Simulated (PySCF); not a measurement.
# CO2 (carbon dioxide): CCSDT/STO-6G

What is the energy change on altering one bond length of CO2 (carbon dioxide) at CCSDT/STO-6G? Input form: a Python script.

The calculation is run with PySCF 2.14.0.

## Step 1: The system as given

CO2: 3 atoms, total charge 0, spin state singlet. SMILES: `O=C=O`. Geometry: relaxed at GFN2-xTB.

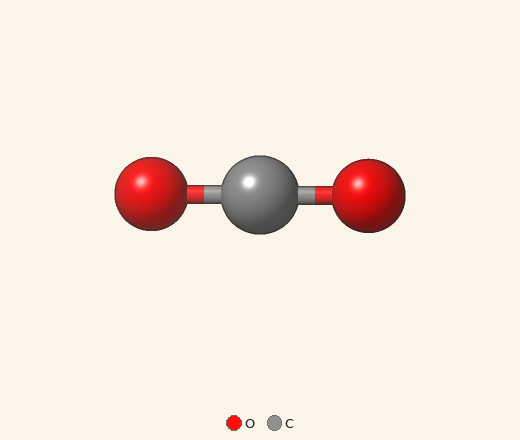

The structure, seen from a chosen angle (oxygen red, carbon grey).

## Step 2: The energy at CCSDT/STO-6G

The input, job.py:

```python
# O=C=O
from pyscf import gto, cc

mol = gto.Mole()
mol.atom = '''
O      0.694229    -2.039940     0.164803
C      0.000321     0.000170     0.000189
O     -0.694550     2.039770    -0.164973
'''
mol.max_memory = 1860
mol.charge = 0
mol.spin = 0
mol.basis = 'sto-6g'
mol.verbose = 3
mol.unit = 'bohr'
mol.build()

calc0 = mol.RHF()
calc0.conv_tol = 1e-10
calc0.kernel()
if not calc0.converged:
    calc0 = calc0.newton().run(calc0.mo_coeff, calc0.mo_occ)

mycc = cc.CCSDT(calc0, frozen=3)
mycc.kernel()
energy = mycc.e_tot
print('E(%s) = %.9f' % ('CCSDT', energy))
```

Run with:

```console
$ OMP_NUM_THREADS=1 python job.py
```

Output:

```text
converged SCF energy = -186.846259084731
_make_eris_incore_RCCSDT

WARN: A large `blksize` is being used, which may cause large memory consumption
      for storing contraction intermediates. If memory is sufficient, consider using
      `pyscf.cc.rccsdt_highm.RCCSDT` instead.

RCCSDT converged
E(RCCSDT) = -187.053385362538   E_corr = -0.2071262778072064
E_corr(same-spin) = -0.0494777765163165
E_corr(oppo-spin) = -0.15764850129089
E(CCSDT) = -187.053385363
```

Run time: 0.94 s. Hardware: 1 thread of Arm Neoverse V2, shared host; peak memory 0.12 GiB.

## Step 3: The distorted shape at the same level

The input, job.py:

```python
from pyscf import gto, cc

mol = gto.Mole()
mol.atom = '''
O    0.808006  -2.374974   0.191741
C    0.000170   0.000090   0.000100
O   -0.367540   1.079400  -0.087300
'''
mol.spin = 0
mol.verbose = 3
mol.basis = 'sto-6g'
mol.max_memory = 1860
mol.build()

mf = mol.RHF()
mf.conv_tol = 1e-10
mf.kernel()
if not mf.converged:
    mf = mf.newton().run(mf.mo_coeff, mf.mo_occ)

mycc = cc.CCSDT(mf, frozen=3)
mycc.kernel()
e_final = mycc.e_tot
print('Final energy', e_final)
```

Run with:

```console
$ OMP_NUM_THREADS=1 python job.py
```

Output:

```text
converged SCF energy = -186.684389536641
_make_eris_incore_RCCSDT

WARN: A large `blksize` is being used, which may cause large memory consumption
      for storing contraction intermediates. If memory is sufficient, consider using
      `pyscf.cc.rccsdt_highm.RCCSDT` instead.

RCCSDT converged
E(RCCSDT) = -186.8700258066734   E_corr = -0.1856362700322989
E_corr(same-spin) = -0.0294097250094494
E_corr(oppo-spin) = -0.156226545022849
Final energy -186.87002580667342
```

Run time: 1.6 s. Hardware: 1 thread of Arm Neoverse V2, shared host; peak memory 0.12 GiB.

## Step 4: Outcome

At CCSDT/STO-6G, 3 core orbitals frozen:

| quantity | value |
| --- | --- |
| first shape: total energy | -187.05339 Eh |
| first shape: dipole moment (Hartree–Fock density) | 0.00 D |
| first shape: HOMO energy (Hartree–Fock orbitals) | -11.07 eV |
| first shape: LUMO energy (Hartree–Fock orbitals) | 8.95 eV |
| first shape: HOMO–LUMO gap (Hartree–Fock orbitals) | 20.02 eV |
| first shape: correlation energy (3 core orbitals frozen) | -207.1 mEh |
| first shape: T1 diagnostic | 0.019 |
| distorted shape: total energy | -186.87003 Eh |
| distorted shape: dipole moment (Hartree–Fock density) | 0.36 D |
| distorted shape: HOMO energy (Hartree–Fock orbitals) | -10.75 eV |
| distorted shape: LUMO energy (Hartree–Fock orbitals) | 6.89 eV |
| distorted shape: HOMO–LUMO gap (Hartree–Fock orbitals) | 17.64 eV |
| distorted shape: correlation energy (3 core orbitals frozen) | -185.6 mEh |
| distorted shape: T1 diagnostic | 0.013 |
| energy change with the O1–C2 bond stretched from 1.144 to 2.516 Å | 4.989 eV |

What this shows: One bond (distorted shape) is far stretched, which a spin-restricted single reference describes badly; a broken-symmetry solution may lie lower. With the O1–C2 bond stretched from 1.144 to 2.516 Å the energy rises by 4.99 eV (481 kJ/mol). The first shape isn't relaxed at this level, so the change isn't measured from a minimum. A restricted reference can't describe the breaking bond well at this length.
